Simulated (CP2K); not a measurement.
# UBLYP-D3(BJ)/DZVP-MOLOPT-SR-GTH (core potential) run of C2H3Cl2Si (SMILES [H]/[C]=C/[SiH](Cl)Cl)

Aim: the vertical ionisation energy of C2H3Cl2Si at UBLYP-D3(BJ)/DZVP-MOLOPT-SR-GTH (core potential), from 2 runs. 

Program for the calculation: CP2K 2026.2.

2 further runs of the same task are left out: 2 set aside as unsound or not needed.

## 1. The structure to begin with

The species is C2H3Cl2Si (8 atoms), meant as a doublet with charge 0. As SMILES, `[H]/[C]=C/[SiH](Cl)Cl`. The coordinates come from a PBE0-D4/def2-TZVP relaxation. This is one conformer, not always the lowest.

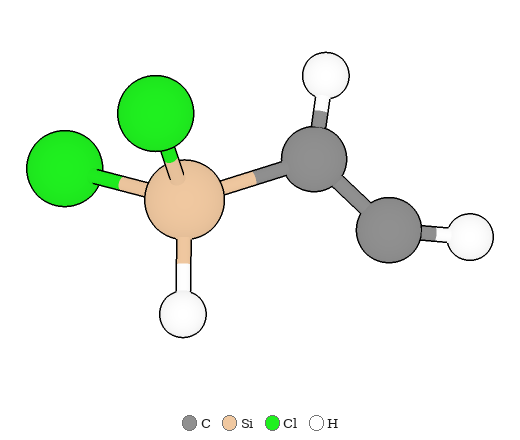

The structure, seen from a chosen angle (carbon grey, silicon light orange, chlorine green, hydrogen white).

## 2. A single-point energy at UBLYP-D3(BJ)/DZVP-MOLOPT-SR-GTH (core potential)

The input, molecule.inp:

```
&FORCE_EVAL
 METHOD Quickstep
 &DFT
  BASIS_SET_FILE_NAME BASIS_MOLOPT
  POTENTIAL_FILE_NAME GTH_POTENTIALS
  CHARGE 0
  MULTIPLICITY 2
  UKS T
  ! Quickstep
  &QS
   METHOD GPW
   EPS_DEFAULT 1.0E-10
  &END QS
  &MGRID
   CUTOFF 400
   REL_CUTOFF 50
   NGRIDS 4
  &END MGRID
  ! cluster boundary conditions
  &POISSON
   PERIODIC NONE
   POISSON_SOLVER MULTIPOLE
  &END POISSON
  ! self-consistent field
  &SCF
   SCF_GUESS ATOMIC
   EPS_SCF 1.0E-05
   MAX_SCF 40
   &OT ON
    MINIMIZER DIIS
    PRECONDITIONER FULL_ALL
   &END OT
   &OUTER_SCF
    EPS_SCF 1.0E-05
    MAX_SCF 2
   &END OUTER_SCF
  &END SCF
  ! exchange and correlation
  &XC
   &XC_FUNCTIONAL BLYP
   &END XC_FUNCTIONAL
   &VDW_POTENTIAL
    POTENTIAL_TYPE PAIR_POTENTIAL
    &PAIR_POTENTIAL
     TYPE DFTD3(BJ)
     PARAMETER_FILE_NAME dftd3.dat
     REFERENCE_FUNCTIONAL BLYP
     R_CUTOFF 15
    &END PAIR_POTENTIAL
   &END VDW_POTENTIAL
  &END XC
  ! extra output
  &PRINT
   &MOMENTS
    PERIODIC F
    REFERENCE COM
    MAX_MOMENT 1
   &END MOMENTS
   &MO_CUBES
    NLUMO 2
    NHOMO -1
    WRITE_CUBE F
   &END MO_CUBES
   &HIRSHFELD OFF
   &END HIRSHFELD
  &END PRINT
 &END DFT
 &SUBSYS
  ! vacuum box
  &CELL
   ABC [angstrom] 10.2 11.5 10.7
   PERIODIC NONE
  &END CELL
  &COORD
   C      4.057300     7.194900     6.150350
   C      4.330900     5.924200     6.228950
   Si     4.826100     5.009300     4.699950
   Cl     3.511400     3.478500     4.360150
   Cl     6.688600     4.201600     4.956450
   H      3.752000     8.021500     6.776650
   H      4.274900     5.383000     7.180050
   H      4.847000     5.890700     3.519950
  &END COORD
  &KIND C
   BASIS_SET DZVP-MOLOPT-SR-GTH-q4
   POTENTIAL GTH-BLYP-q4
  &END KIND
  &KIND Si
   BASIS_SET DZVP-MOLOPT-SR-GTH-q4
   POTENTIAL GTH-BLYP-q4
  &END KIND
  &KIND Cl
   BASIS_SET DZVP-MOLOPT-SR-GTH-q7
   POTENTIAL GTH-BLYP-q7
  &END KIND
  &KIND H
   BASIS_SET DZVP-MOLOPT-SR-GTH-q1
   POTENTIAL GTH-BLYP-q1
  &END KIND
 &END SUBSYS
&END FORCE_EVAL

&GLOBAL
 PROJECT molecule
 RUN_TYPE ENERGY
 PRINT_LEVEL MEDIUM
&END GLOBAL
```

Command:

```sh
$ OMP_NUM_THREADS=1 cp2k.psmp molecule.inp > molecule.out
```

Standard output:

```text
CP2K| version string:                                       CP2K version 2026.2
[...]
 GLOBAL| Method name                                                        CP2K
[...]
 GLOBAL| Run type                                                         ENERGY
[...]
 DFT| Spin unrestricted (spin-polarized) Kohn-Sham calculation               UKS
 DFT| Multiplicity                                                             2
[...]
 DFT| Charge                                                                   0
[...]
 FUNCTIONAL| BECKE88:
 FUNCTIONAL| LYP:
[...]
 QS| Method:                                                                 GPW
[...]
 QS| Density cutoff [a.u.]:                                                200.0
[...]
 QS| Relative density cutoff [a.u.]:                                        25.0
[...]
                             - Atoms:                                          8
[...]
                             - Spherical basis functions:                     80
[...]
 Number of electrons:                                                         15
[...]
     1 OT DIIS     0.15E+00    2.4     0.08342584       -44.7127724660 -4.47E+01
[...]
    26 OT DIIS     0.15E+00    2.7     0.00000921       -46.8800007378 -1.43E-07
  *** SCF run converged in    26 steps ***
[...]
  Overlap energy of the core charge distribution:               0.00000238532116
  Self energy of the core charge distribution:               -108.61892801495574
  Core Hamiltonian energy:                                     27.60474600804228
  Hartree energy:                                              45.57398724162621
  Exchange-correlation energy:                                -11.42024561689071
  Dispersion energy:                                           -0.01956274095910
  Total energy:                                               -46.88000073781590
[...]
                     Mulliken Population Analysis
 #  Atom  Element  Kind  Atomic population (alpha,beta) Net charge  Spin moment
       1     C        1         2.433942     1.513410     0.052648     0.920533
       2     C        1         2.046504     2.110752    -0.157256    -0.064247
       3     Si       2         1.898897     1.872803     0.228300     0.026094
       4     Cl       3         3.569970     3.564678    -0.134648     0.005292
       5     Cl       3         3.569214     3.563890    -0.133105     0.005324
       6     H        4         0.495933     0.465488     0.038578     0.030445
       7     H        4         0.506332     0.430650     0.063018     0.075683
       8     H        4         0.479206     0.478330     0.042464     0.000877
 # Total charge and spin       15.000000    14.000000     0.000000     1.000000
[...]
  Dipole moment [Debye]
    X= -0.5490368E+00 Y=  0.1552818E+01 Z=  0.1106153E+01  Total=      1.9840005
[...]
 HOMO - LUMO gap [eV] :    4.010212
 ENERGY| Total FORCE_EVAL ( QS ) energy [hartree]            -46.880000737815898
[...]
```

Wall time 73 s (1 thread of Arm Neoverse V2, shared host); peak memory 1.3 GiB.

## 3. The singlet cation at the same level

The input, mol.inp:

```
&GLOBAL
  PROJECT_NAME mol
  RUN_TYPE ENERGY
  PRINT_LEVEL MEDIUM
&END GLOBAL
&FORCE_EVAL
  METHOD QUICKSTEP
  &DFT
    BASIS_SET_FILE_NAME BASIS_MOLOPT
    POTENTIAL_FILE_NAME GTH_POTENTIALS
    CHARGE 1
    ! Quickstep
    &QS
      METHOD GPW
      EPS_DEFAULT 1.0E-10
    &END QS
    &MGRID
      CUTOFF 400
      REL_CUTOFF 50
      NGRIDS 4
    &END MGRID
    ! no periodic images
    &POISSON
      PERIODIC NONE
      POISSON_SOLVER MULTIPOLE
    &END POISSON
    ! self-consistent field
    &SCF
      SCF_GUESS ATOMIC
      EPS_SCF 1.0E-06
      MAX_SCF 80
      ADDED_MOS 5
      &DIAGONALIZATION
        ALGORITHM STANDARD
      &END DIAGONALIZATION
      &MIXING
        METHOD BROYDEN_MIXING
        ALPHA 0.3
        NBUFFER 8
      &END MIXING
    &END SCF
    ! functional
    &XC
      &XC_FUNCTIONAL BLYP
      &END XC_FUNCTIONAL
      &VDW_POTENTIAL
        POTENTIAL_TYPE PAIR_POTENTIAL
        &PAIR_POTENTIAL
          TYPE DFTD3(BJ)
          PARAMETER_FILE_NAME dftd3.dat
          REFERENCE_FUNCTIONAL BLYP
          R_CUTOFF 15
        &END PAIR_POTENTIAL
      &END VDW_POTENTIAL
    &END XC
    &PRINT
      &MOMENTS
        PERIODIC F
        REFERENCE COM
        MAX_MOMENT 1
      &END MOMENTS
      &MO ON
        ENERGIES T
        OCCUPATION_NUMBERS T
        NDIGITS 6
        &EACH
          QS_SCF 0
        &END EACH
        ADD_LAST NUMERIC
      &END MO
      &HIRSHFELD OFF
      &END HIRSHFELD
    &END PRINT
  &END DFT
  ! atoms, cell and kinds
  &SUBSYS
    ! vacuum box
    &CELL
      ABC 10.2 11.5 10.7
      PERIODIC NONE
    &END CELL
    &COORD
      SCALED T
      C    0.39777451   0.62564348   0.57479907
      C    0.42459804   0.51514783   0.58214486
      Si   0.47314706   0.43559130   0.43924766
      Cl   0.34425490   0.30247826   0.40749065
      Cl   0.65574510   0.36535652   0.46321963
      H    0.36784314   0.69752174   0.63333178
      H    0.41910784   0.46808696   0.67103271
      H    0.47519608   0.51223478   0.32896729
    &END COORD
    &KIND C
      BASIS_SET DZVP-MOLOPT-SR-GTH-q4
      POTENTIAL GTH-BLYP-q4
    &END KIND
    &KIND Si
      BASIS_SET DZVP-MOLOPT-SR-GTH-q4
      POTENTIAL GTH-BLYP-q4
    &END KIND
    &KIND Cl
      BASIS_SET DZVP-MOLOPT-SR-GTH-q7
      POTENTIAL GTH-BLYP-q7
    &END KIND
    &KIND H
      BASIS_SET DZVP-MOLOPT-SR-GTH-q1
      POTENTIAL GTH-BLYP-q1
    &END KIND
  &END SUBSYS
&END FORCE_EVAL
```

Command:

```sh
$ OMP_NUM_THREADS=1 cp2k.psmp mol.inp > mol.out
```

Standard output, shortened:

```text
CP2K| version string:                                       CP2K version 2026.2
[...]
 GLOBAL| Method name                                                        CP2K
[...]
 GLOBAL| Run type                                                         ENERGY
[...]
 DFT| Spin restricted Kohn-Sham (RKS) calculation                            RKS
 DFT| Multiplicity                                                             1
[...]
 DFT| Charge                                                                   1
[...]
 FUNCTIONAL| BECKE88:
 FUNCTIONAL| LYP:
[...]
 QS| Method:                                                                 GPW
[...]
 QS| Density cutoff [a.u.]:                                                200.0
[...]
 QS| Relative density cutoff [a.u.]:                                        25.0
[...]
                             - Atoms:                                          8
[...]
                             - Spherical basis functions:                     80
[...]
 Number of electrons:                                                         28
[...]
     1 NoMix/Diag. 0.30E+00    1.2     1.06604025       -45.7679121151 -4.58E+01
[...]
    23 Broy./Diag. 0.30E+00    1.7     0.00000087       -46.5558115752 -4.18E-07
  *** SCF run converged in    23 steps ***
[...]
  Overlap energy of the core charge distribution:               0.00000238532232
  Self energy of the core charge distribution:               -108.61892801495574
  Core Hamiltonian energy:                                     27.07546618046733
  Hartree energy:                                              46.04668350170987
  Exchange-correlation energy:                                -11.03947288711147
  Dispersion energy:                                           -0.01956274065677
  Total energy:                                               -46.55581157522445
[...]
                     Mulliken Population Analysis
 #  Atom  Element  Kind  Atomic population                           Net charge
       1     C        1          3.659697                              0.340303
       2     C        1          4.005677                             -0.005677
       3     Si       2          3.702716                              0.297284
[...]
  Dipole moment [Debye]
    X= -0.2350042E+01 Y=  0.6970158E+01 Z=  0.4196266E+01  Total=      8.4684383
 ENERGY| Total FORCE_EVAL ( QS ) energy [hartree]            -46.555811575224453
[...]
```

Wall time 38 s (1 thread of Arm Neoverse V2, shared host); peak memory 1.7 GiB.

## 4. Summary of results

At UBLYP-D3(BJ)/DZVP-MOLOPT-SR-GTH (core potential):

| quantity | value |
| --- | --- |
| doublet C2H3Cl2Si: total energy | -46.88000 Eh |
| doublet C2H3Cl2Si: dipole moment | 1.98 D |
| doublet C2H3Cl2Si: HOMO energy (highest over α and β) | -5.43 eV |
| doublet C2H3Cl2Si: LUMO energy (lowest over α and β) | -2.95 eV |
| doublet C2H3Cl2Si: dispersion energy | -51.36 kJ/mol |
| doublet C2H3Cl2Si: ⟨S²⟩ | 0.758 |
| singlet cation: total energy | -46.55581 Eh |
| singlet cation: HOMO energy | -12.21 eV |
| singlet cation: LUMO energy | -11.74 eV |
| singlet cation: HOMO–LUMO gap | 0.47 eV |
| singlet cation: dispersion energy | -51.36 kJ/mol |
| vertical ionisation energy (to the singlet cation) | 8.822 eV |

The vertical ionisation energy comes to 8.82 eV (851 kJ/mol). Only the singlet of the ionised species was computed; a triplet could lie lower.
